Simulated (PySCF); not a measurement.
## Electronic structure of C₅H₇BF₂S in real space

```yaml
atoms:
  - { symbol: F, position_ang: [2.7127, -0.9646, -0.2998] }
  - { symbol: B, position_ang: [2.1874, 0.2325, -0.4581] }
  - { symbol: F, position_ang: [3.0552, 1.1577, -0.8069] }
  - { symbol: C, position_ang: [0.6434, 0.5112, -0.2504] }
  - { symbol: C, position_ang: [0.1284, 0.1552, 1.1623] }
  - { symbol: C, position_ang: [-1.3843, 0.0334, 0.9789] }
  - { symbol: C, position_ang: [-1.5606, -0.4615, -0.4199] }
  - { symbol: S, position_ang: [-2.9379, -1.0203, -1.0559] }
  - { symbol: C, position_ang: [-0.2579, -0.3614, -1.1494] }
  - { symbol: H, position_ang: [0.4078, 1.5615, -0.4456] }
  - { symbol: H, position_ang: [0.5451, -0.8039, 1.4730] }
  - { symbol: H, position_ang: [0.4039, 0.9086, 1.8977] }
  - { symbol: H, position_ang: [-1.8641, 1.0135, 1.0604] }
  - { symbol: H, position_ang: [-1.8640, -0.6224, 1.7053] }
  - { symbol: H, position_ang: [0.1591, -1.3686, -1.2475] }
  - { symbol: H, position_ang: [-0.3817, 0.0382, -2.1555] }
```

Geometry: GFN2-xTB.

The calculation used PBE0/pcSseg-1, SCF density, gas phase, non-relativistic (PySCF 2.14.0).

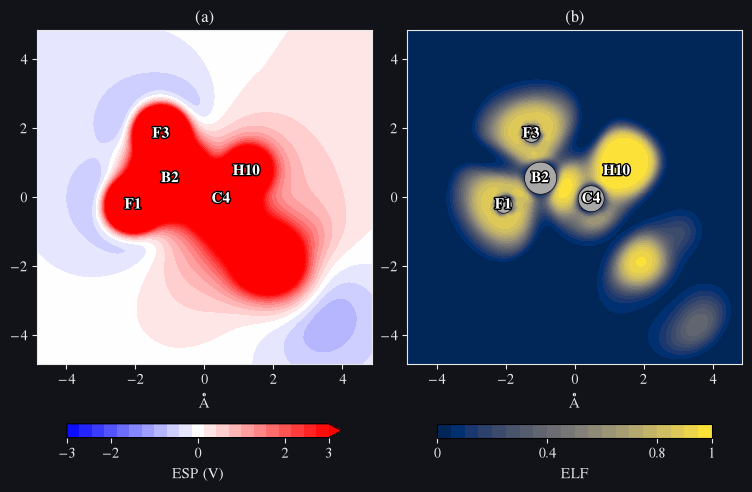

Figure 1. (a) electrostatic potential; (b) electron localisation function on the plane of atoms F1, B2 and C4. Grey discs cover the atomic cores in the ELF map.

Describe what can be read from this map.

- The section cuts through F, B, C and H sites.
- B–F (1.32 Å): the ELF peaks at about 0.85 between the atoms: a shared but strongly polarised pair.
- C–B (1.58 Å): the ELF peaks at about 1 between the atoms (localised, covalent bonding).
- C–H (1.09 Å): the ELF climbs to about 1 towards the hydrogen, as it does in any bond to H; an ordinary covalent bond to hydrogen.
- The ELF also peaks beside F1 and F3, away from the bonds: lone-pair regions.
- In this plane, outside the dense part of the molecule, the potential is most negative (−1.0 V) near S8, which lies off the plane.

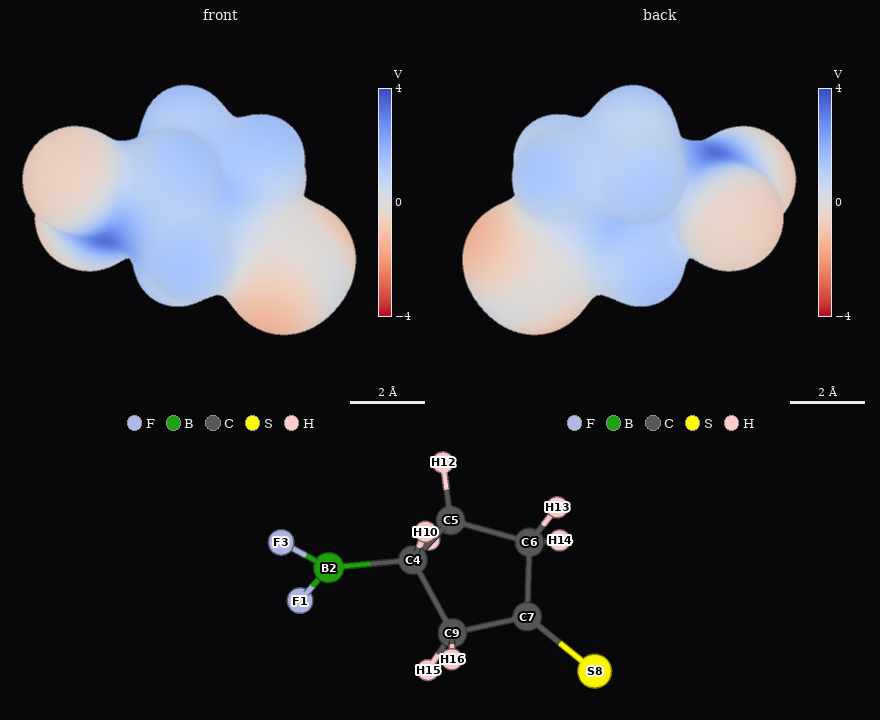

Figure 2. The electrostatic potential painted on the density surface at 0.004 e/bohr³, seen from the front and from behind; the colour scale runs from red (negative) to blue (positive). The bare structure is drawn below in the same view.

Describe the electrostatic potential map.

The most negative region (about −1.2 V, or −28 kcal/mol for a unit charge) lies over S8, the most positive (about +3.1 V, or +71 kcal/mol for a unit charge) over B2.

Timing: the PBE0/pcSseg-1 NMR shielding run behind this (16 atoms in its input) took 71 s of wall time on one thread of Arm Neoverse N1, with a peak memory of 0.87 GiB. The host was shared with other jobs.
